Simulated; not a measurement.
## K$_{3}$Re: single-point calculation

The run: single-point calculation of K$_{3}$Re (4 atoms in the cell). Method and program: DFT PBE, scalar-relativistic, plane waves, PAW, no spin polarisation.

The structure was made by swapping elements on the sites of another compound; it need not be a known phase. It belongs to a series of runs on one base structure; here: anti-ReO3 type (Pm-3m, No. 221). Figures and captions count atoms from 1; the log counts them from 0 in places.

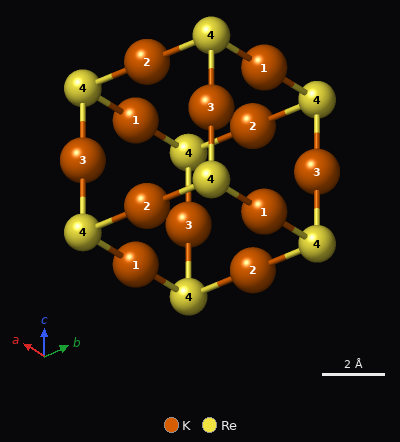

*The input geometry (ball-and-stick view of the cell of the calculation, seen at an oblique angle; atoms are numbered from 1 in the order of the input).*

Near neighbours in the crystal (not all of them lie inside the picture): K has 2 Re at 2.70 Å; Re has 6 K at 2.70 Å.

## Input
```yaml
crystal:
  lattice:
    - [5.3947375997, 0.0, 0.0]
    - [0.0, 5.3947375997, 0.0]
    - [0.0, 0.0, 5.3947375997]
  atoms:
    - { symbol: K, position: [0.5, 0.0, 0.0] }
    - { symbol: K, position: [0.0, 0.5, 0.0] }
    - { symbol: K, position: [0.0, 0.0, 0.5] }
    - { symbol: Re, position: [0.0, 0.0, 0.0] }
basis:
  ecutwfc: 420
kpoints:
  mp_grid: { grid: [4, 4, 4] }
hamiltonian:
  xc: pbe
scf:
  occupations: { method: gaussian, width: 0.1 }
  lower_state_search: "off"
output:
  forces: true
  stress: true
  eigenvalues: true
```

Launch command:
```bash
dft run input.yaml --threads 1 --pin off --max-ram 2560MiB --backend cpu --events-out ev --progress --plain --runs-dir out
```

## Output
```
Engine: dft, aarch64-unknown-linux-gnu
Pseudopotentials: kind: paw
Pseudopotential: K, paw, valence charge 9, recommended cutoff 420 eV (normal), K.paw
Pseudopotential: Re, paw, valence charge 15, recommended cutoff 420 eV (normal), Re.paw
Functional definition: PBE
  parameter kappa = 0.804
  parameter beta = 0.06672455060314922
  exchange = pbe_x(kappa = kappa, mu = beta*pi^2/3)
  correlation = pbe_c(beta = beta)
Crystal: 4 atoms, lattice volume = 157.004 Å³
Basis set: ecut = 420 eV, 3071 PW (Γ), exchange–correlation on 80×80×80 points (8 copies of the dense FFT grid, shifted against one another)
Bands: 26, of which v1, the nominal top of the filled ones, is band 21 counted from 1 (20 counted from 0)
Symmetry: 48 space group operations
Space group: Pm-3m (ITA 221), of the structure as read, at distance tolerance 5.4e-5 Å
k-points: 10 of 64
Non-local potential: K, projectors of the file, l = 0: 3, l = 1: 2, l = 2: 2
Non-local potential: Re, projectors of the file, l = 0: 3, l = 1: 2, l = 2: 2, l = 3: 1
PAW form: soft (Blöchl's): semilocal exchange-correlation on the pseudo side does not see the compensation charge
PAW one-centre angular grid: K, 110 points (default); XC on 64 Gauss nodes
PAW one-centre angular grid: Re, 590 points (default); XC on 64 Gauss nodes
Initial density: superposition of atomic densities (neutral atoms: chi_scale 0, normalization atom), corrected by the library's trained network
Initial wavefunctions: pseudopotential atomic-orbital guess
Functional: x = pbe(κ = 0.804, μ = 0.2195149727645171), c = pbe(β = 0.06672455060314922)
SCF iter   1: F=—  HF=-15472.512768 eV  |F-HF|=—  |Δ(HF+E_count)|=         —  Δρ=1.67e-2  dr2=1.25e0  ethr=1.77e-3  ⟨swp⟩=5.5  Hψ=1087  notcnv=0
preconditioner: auto → LDOS  [insulator: Δε(μ)=0.138 eV  Ē_g=11.299 eV  σ=0.100 eV  W_gap=0.55  n_scr=26 (ndim 8)  ℏωp=15.7 eV  f_vac=0.242  D(μ)=6.04/eV (n_scr^D=56)  ε∞_Penn≈2.9  β→1.0]
SCF iter   2: F=—  HF=-15472.404005 eV  |F-HF|=—  |Δ(HF+E_count)|=   1.09e-1  Δρ=5.30e-3  dr2=5.43e-2  ethr=1.77e-3  ⟨swp⟩=2.0  Hψ=390  notcnv=0  defer=1
SCF iter   3: F=—  HF=-15472.413729 eV  |F-HF|=—  |Δ(HF+E_count)|=   9.72e-3  Δρ=3.74e-3  dr2=3.94e-2  ethr=1.29e-4  ⟨swp⟩=2.0  Hψ=352  notcnv=0  defer=1
SCF iter   4: F=—  HF=-15472.411282 eV  |F-HF|=—  |Δ(HF+E_count)|=   2.45e-3  Δρ=1.67e-3  dr2=3.48e-3  ethr=9.39e-5  ⟨swp⟩=1.9  Hψ=281  notcnv=0  defer=1
SCF iter   5: F=—  HF=-15472.411981 eV  |F-HF|=—  |Δ(HF+E_count)|=   6.99e-4  Δρ=6.36e-4  dr2=4.92e-4  ethr=8.29e-6  ⟨swp⟩=2.2  Hψ=334  notcnv=0  defer=1
SCF iter   6: F=—  HF=-15472.412118 eV  |F-HF|=—  |Δ(HF+E_count)|=   1.37e-4  Δρ=2.29e-4  dr2=4.71e-5  ethr=1.17e-6  ⟨swp⟩=2.4  Hψ=374  notcnv=0  defer=1
SCF iter   7: F=—  HF=-15472.412188 eV  |F-HF|=—  |Δ(HF+E_count)|=   6.99e-5  Δρ=8.27e-5  dr2=1.39e-5  ethr=1.12e-7  ⟨swp⟩=2.6  Hψ=435  notcnv=0  defer=1
SCF iter   8: F=—  HF=-15472.412193 eV  |F-HF|=—  |Δ(HF+E_count)|=   5.65e-6  Δρ=1.33e-5  dr2=1.61e-7  ethr=3.31e-8  ⟨swp⟩=2.0  Hψ=302  notcnv=0  defer=1
SCF iter   9: F=-15472.412194 eV  HF=-15472.412194 eV  |F-HF|=1.55e-8  |Δ(HF+E_count)|=   2.72e-7  Δρ=3.57e-6  dr2=1.89e-8  ethr=2.38e-10  ⟨swp⟩=5.2  Hψ=1008  notcnv=0
SCF 1 converged in 9 iterations: F = -15472.412194 eV  dr2 = 1.89e-8
  greatest PAW one-centre occupation: 0.999 electrons in one spin orbital (limit 2), on the Re atom at site 3 (counted from 0), in its partial waves of l = 0
SCF converged after 9 iterations
Free energy (F): -15472.412194 eV
Harris-Foulkes:  -15472.412194 eV  (|F-HF|=1.55e-8)
Internal energy: -15472.370846 eV  (E = F + TS)
E sigma→0 (E₀):  -15472.391520 eV
Entropy (-TS):   -0.041348 eV (-10.337 meV/atom)
Fermi energy:    5.178184 eV
--- Per-component energies (eV) ---
  E_band       = -634.875678
  E_kinetic    = 1313.471841
  E_local      = -4614.911597  (includes V_loc(G=0)·N_el)
  E_nonlocal   = 99.265317
  E_hartree    = 1799.339152
  E_xc         = -807.683565
  E_vxc        = -796.977093  (∫ρ·V_xc dr)
  E_paw        = -11008.156601  (= ΣΔE_a)
  E_vpaw       = -234.408179  (= ΣTr[D̂ρ^β])
  E_aug_tail   = -0.000088  (compensation charges beyond the density's cutoff)
  E_ewald      = -2253.695305
  E_smearing   = -0.041348  (= −TS)
  E_closure    = -0.000000  (closes the sum)
  Σ components = -15472.412194   (vs F -15472.412194, Δ=0.00e0)
--- Forces (eV/Å), atoms counted from 1 ---
  atom   1  K      0.00000000    -0.00000000     0.00000000
  atom   2  K      0.00000000    -0.00000000     0.00000000
  atom   3  K      0.00000000    -0.00000000     0.00000000
  atom   4  Re    -0.00000000    -0.00000000    -0.00000000
  max |Σ_I F_I| component: 2.62e-29 eV/Å
--- Stress (GPa, compression-positive) ---
        6.580697       0.000000       0.000000
        0.000000       6.580697       0.000000
        0.000000       0.000000       6.580697
  P = ⅓ Tr σ = 6.5807 GPa (65.807 kbar)
--- Band table (eV; the first three rows and the last of 10) ---
  k-point 0: bands = ["-73.0536", "-35.1109", "-35.1109", "-35.1109", "-25.7469", "-25.6841", "-25.6841", "-9.5142", "-9.5142", "-9.5142", "-9.2087", "-9.2087", "-9.2087", "-9.1514", "-9.1514", "-9.1514", "2.1778", "4.1612", "4.1612", "4.1612", "4.5878", "4.5878", "5.4589", "7.8312", "7.8312", "8.5513"]
  k-point 1: bands = ["-73.0536", "-35.1127", "-35.1109", "-35.1109", "-25.7363", "-25.6841", "-25.6833", "-9.5533", "-9.4904", "-9.4904", "-9.2292", "-9.2252", "-9.2252", "-9.2130", "-9.1655", "-9.1655", "2.5611", "4.1831", "4.3485", "4.3485", "4.6088", "4.8633", "5.6605", "7.0328", "8.1628", "8.4920"]
  k-point 2: bands = ["-73.0536", "-35.1145", "-35.1109", "-35.1109", "-25.7259", "-25.6840", "-25.6821", "-9.6066", "-9.4602", "-9.4602", "-9.2892", "-9.2543", "-9.2543", "-9.2173", "-9.1734", "-9.1734", "3.0025", "4.2054", "4.5601", "4.5601", "4.6290", "4.8946", "5.9708", "6.9839", "8.4386", "8.4386"]
  k-point 9: bands = ["-73.0536", "-35.1144", "-35.1144", "-35.1144", "-25.6817", "-25.6817", "-25.6817", "-9.9164", "-9.4400", "-9.4400", "-9.4262", "-9.4262", "-9.4262", "-9.0914", "-9.0914", "-9.0914", "4.9833", "4.9833", "4.9833", "5.5842", "6.2785", "6.2785", "6.2948", "6.3073", "6.3073", "6.3073"]
```

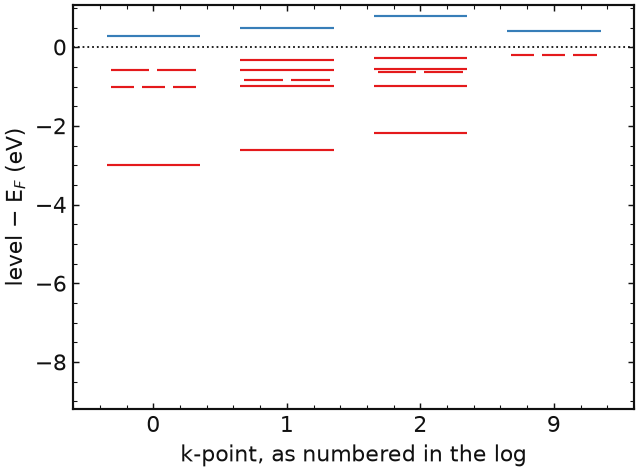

*Kohn–Sham levels near the Fermi level (dotted) at the few k-points that the log prints; levels within 0.02 eV of each other stand side by side.*

The system is metallic on the full mesh.

## Key numbers

| quantity | value |
| --- | --- |
| outcome | converged |
| space group (tolerance 0.01 Å) | Pm-3m (221) |
| electrons treated | 42 |
| free energy | −15472.4122 eV |
| Fermi energy | 5.178 eV |
| gap on the k-point mesh | none (metallic) |
| pressure | 6.58 GPa |
| largest force (length of the vector) | under 0.001 eV/Å |
| hardware | 1 thread of Arm Neoverse V1, 24 GiB of memory available, shared host |
| wall time | 2.8 s |
| peak memory | 0.37 GiB |

Spin–orbit coupling is left out, which matters for Re. The cell is under a pressure of 6.6 GPa at this level, so it is not at its equilibrium volume.
